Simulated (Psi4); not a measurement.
# C5H10O2 (SMILES CC1OCCCO1): CAM-B3LYP/6-31G(d) (spherical functions)

What is the energy change on altering one bond length of C5H10O2 at CAM-B3LYP/6-31G* (spherical functions)? 

Program for the calculation: Psi4 1.11.

3 further runs of the same task are left out: 1 that didn't finish, 2 set aside as unsound or not needed. Runs told in other sessions of the task aren't counted.

### 1 The structure to begin with

C5H10O2 has 17 atoms, charge 0, and is taken as a singlet. As SMILES, `CC1OCCCO1`. The coordinates come from a PBE0-D4/def2-TZVP relaxation. This is one conformer, not always the lowest.

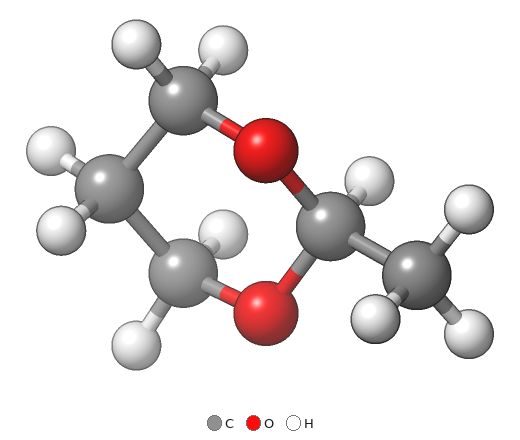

The structure, seen from a chosen angle (carbon grey, oxygen red, hydrogen white).

### 2 The energy at CAM-B3LYP/6-31G(d) (spherical functions)

job.inp reads:

```
memory 2.2 GB

molecule system {
  C      2.393160     0.285520    -0.189430
  C      0.965190    -0.175370    -0.171370
  O      0.226550     0.627920    -1.050360
  C     -1.131110     0.240520    -1.090330
  C     -1.736880     0.287950     0.299350
  C     -0.856460    -0.519300     1.234040
  O      0.485650    -0.088880     1.142420
  H      2.992480    -0.332530     0.479290
  H      2.442140     1.323010     0.143930
  H      2.793960     0.216700    -1.200870
  H      0.873680    -1.228060    -0.504680
  H     -1.631230     0.922860    -1.779220
  H     -1.211510    -0.778950    -1.501460
  H     -1.780660     1.324810     0.643470
  H     -2.754650    -0.113110     0.288510
  H     -0.918450    -1.589730     0.978820
  H     -1.151860    -0.403380     2.277870
  symmetry c1
  no_reorient
  no_com
}

set {
  puream               true
  e_convergence        1e-09
  d_convergence        1e-08
  scf_type             pk
  dft_radial_points    99
  dft_spherical_points 590
}

e_tot, wfn = energy('cam-b3lyp/6-31G*', return_wfn=True)
oeprop(wfn, 'WIBERG_LOWDIN_INDICES', 'MULLIKEN_CHARGES', 'QUADRUPOLE', title='CAM-B3LYP')
print_variables()
```

On the command line:

```sh
$ psi4 -i job.inp -o job.out -n 1
```

job.out:

```text
[...]
  Running in c1 symmetry.
[...]
  Nuclear repulsion =  342.935348020058882
[...]
  Multiplicity = 1
[...]
  Nalpha       = 28
  Nbeta        = 28
[...]
    Number of basis functions: 118
[...]
   @RKS iter   1:  -346.55583709392010   -3.18669e-01   6.18359e-03 DIIS/ADIIS
[...]
   @RKS iter  11:  -346.81846187726984   -7.16227e-12   6.03741e-09 DIIS
[...]
  @RKS Final Energy:  -346.81846187726984
   => Energetics <=
    Nuclear Repulsion Energy =            342.9353480200588820
    One-Electron Energy =               -1151.2456520917003218
    Two-Electron Energy =                 496.3680199950262022
    DFT Exchange-Correlation Energy =     -34.8761778006545953
    Empirical Dispersion Energy =           0.0000000000000000
    VV10 Nonlocal Energy =                  0.0000000000000000
    Total Energy =                       -346.8184618772698400
[...]
 Multipole Moments:
 ------------------------------------------------------------------------------------
     Multipole            Electronic (a.u.)      Nuclear  (a.u.)        Total (a.u.)
 ------------------------------------------------------------------------------------
 L = 1.  Multiply by 2.5417464519 to convert [e a0] to [Debye]
 Dipole X            :         -6.5141085            5.9618970           -0.5522115
 Dipole Y            :         -8.6711738            8.2578386           -0.4133352
 Dipole Z            :         -2.0648499            1.9949839           -0.0698660
 Magnitude           :                                                    0.6933000
 L = 2.  Multiply by 1.3450342976 to convert [e a0^2] to [Debye ang]
 Quadrupole XX       :       -432.5751388          403.4401913          -29.1349475
 Quadrupole XY       :        -11.0643072           10.7000120           -0.3642952
[...]
  Mulliken Charges: (a.u.)
   Center  Symbol    Alpha    Beta     Spin     Total
       1     C     3.23409  3.23409  0.00000 -0.46818
       2     C     2.82106  2.82106  0.00000  0.35789
       3     O     4.23427  4.23427  0.00000 -0.46855
       4     C     3.01917  3.01917  0.00000 -0.03834
       5     C     3.14444  3.14444  0.00000 -0.28888
       6     C     3.01917  3.01917  0.00000 -0.03834
       7     O     4.23427  4.23427  0.00000 -0.46854
       8     H     0.42170  0.42170  0.00000  0.15659
       9     H     0.41604  0.41604  0.00000  0.16793
      10     H     0.42170  0.42170  0.00000  0.15659
      11     H     0.45360  0.45360  0.00000  0.09279
[...]
```

Wall time 81 s (1 thread of Intel Xeon Platinum 8259CL at 2.50GHz (Skylake/Cascade Lake), shared host); peak memory 0.95 GiB.

### 3 The distorted shape: energy and gradient at CAM-B3LYP/6-31G(d) (spherical functions)

input.json reads:

```json
{
 "schema_name": "qcschema_input",
 "schema_version": 1,
 "molecule": {
  "schema_name": "qcschema_molecule",
  "schema_version": 2,
  "symbols": ["C", "C", "O", "C", "C", "C", "O", "H", "H", "H", "H", "H", "H", "H", "H", "H", "H"],
  "geometry": [4.80152952, 0.43002608, -1.34424912, 2.10305731, -0.4409298, -1.31012067, 0.70723, 1.0770683, -2.97117103, -1.85837557, 0.3449884, -3.04670339, -3.00311496, 0.43461811, -0.42058878, -1.33936229, -1.0908633, 1.34571933, 1.19685804, -0.27748738, 1.17258262, 5.93408018, -0.73791915, -0.08055147, 4.89408831, 2.39059803, -0.71429002, 5.55893175, 0.29997513, -3.25559371, 1.93012847, -2.43022559, -1.93998528, -2.8034654, 1.63442413, -4.34851682, -2.01030955, -1.58153069, -3.82362649, -3.08584717, 2.39399954, 0.22970377, -4.92642152, -0.32327545, -0.44107342, -1.45650641, -3.11368284, 0.86342343, -2.17669993, -0.76227772, 4.30455045],
  "molecular_charge": 0,
  "molecular_multiplicity": 1,
  "fix_symmetry": "c1"
 },
 "driver": "gradient",
 "model": {
  "method": "cam-b3lyp",
  "basis": "6-31G*"
 },
 "keywords": {
  "reference": "rks",
  "puream": true,
  "e_convergence": 1e-09,
  "d_convergence": 1e-08,
  "scf_type": "pk",
  "dft_radial_points": 99,
  "dft_spherical_points": 590,
  "scf_properties": ["DIPOLE", "MAYER_INDICES", "MULLIKEN_CHARGES"]
 }
}
```

On the command line:

```sh
$ psi4 --qcschema input.json -n 1 --memory 2200MB
```

stdout:

```text
[...]
  Running in c1 symmetry.
[...]
  Nuclear repulsion =  340.719483636884036
[...]
  Multiplicity = 1
[...]
  Nalpha       = 28
  Nbeta        = 28
[...]
    Number of basis functions: 118
[...]
   @RKS iter   1:  -346.46207302985948   -4.34426e-01   6.29190e-03 DIIS/ADIIS
[...]
   @RKS iter  12:  -346.74298812934722   -2.52385e-11   7.34133e-09 DIIS
[...]
  @RKS Final Energy:  -346.74298812934722
   => Energetics <=
    Nuclear Repulsion Energy =            340.7194836368840356
    One-Electron Energy =               -1146.5364707398730388
    Two-Electron Energy =                 493.8425373960878915
    DFT Exchange-Correlation Energy =     -34.7685384224460705
    Empirical Dispersion Energy =           0.0000000000000000
    VV10 Nonlocal Energy =                  0.0000000000000000
    Total Energy =                       -346.7429881293472249
[...]
 Multipole Moments:
 ------------------------------------------------------------------------------------
     Multipole            Electronic (a.u.)      Nuclear  (a.u.)        Total (a.u.)
 ------------------------------------------------------------------------------------
 L = 1.  Multiply by 2.5417464519 to convert [e a0] to [Debye]
 Dipole X            :          0.6106317           -1.0571865           -0.4465548
 Dipole Y            :          1.0395754           -1.4290068           -0.3894314
 Dipole Z            :         -0.4483656            0.0679368           -0.3804289
 Magnitude           :                                                    0.7041265
[...]
  -Total Gradient:
     Atom            X                  Y                   Z
    ------   -----------------  -----------------  -----------------
       1       -0.002432238596    -0.000823896065    -0.000762679737
       2        0.000201526455     0.004355864824     0.006095257140
       3       -0.000740146975    -0.002070913328     0.000890087461
       4       -0.002828178972     0.002577984646     0.004483067061
       5        0.005898626742    -0.003784875049    -0.012882924096
       6        0.010199117613    -0.010279297582    -0.063951634021
       7        0.012226933792     0.000608887941    -0.012298350345
       8       -0.000873315004     0.000534768775    -0.000899189174
       9       -0.000047562456    -0.001046202345    -0.000349507752
      10       -0.000375130972    -0.000021422411     0.001229649442
      11       -0.000549064085    -0.000084222071     0.000111427900
      12        0.001039508306    -0.000581877506    -0.000035011422
[...]
```

It took 2.1 min on 1 thread of Intel Xeon Platinum 8259CL at 2.50GHz (Skylake/Cascade Lake), shared host; peak memory 0.95 GiB.

### 4 Results

At CAM-B3LYP/6-31G* (spherical functions):

| quantity | value |
| --- | --- |
| first shape: total energy | -346.81846 Eh |
| first shape: dipole moment | 1.76 D |
| first shape: HOMO energy | -8.68 eV |
| first shape: LUMO energy | 3.94 eV |
| first shape: HOMO–LUMO gap | 12.63 eV |
| distorted shape: total energy | -346.74299 Eh |
| distorted shape: dipole moment | 1.79 D |
| distorted shape: HOMO energy | -8.69 eV |
| distorted shape: LUMO energy | 1.45 eV |
| distorted shape: HOMO–LUMO gap | 10.14 eV |
| distorted shape: largest force on an atom | 4.701 eV/Å |
| energy change with the C6–H17 bond stretched from 1.091 to 1.637 Å | 2.054 eV |

**Reading.** With the C6–H17 bond stretched from 1.091 to 1.637 Å the energy rises by 2.05 eV (47 kcal/mol). The first shape isn't relaxed at this level, so the change isn't measured from a minimum. Mulliken charges (first shape) run from -0.47 on O3 to +0.36 on C2; they depend strongly on the basis. Mulliken charges (distorted shape) run from -0.47 on C1 to +0.35 on C2.
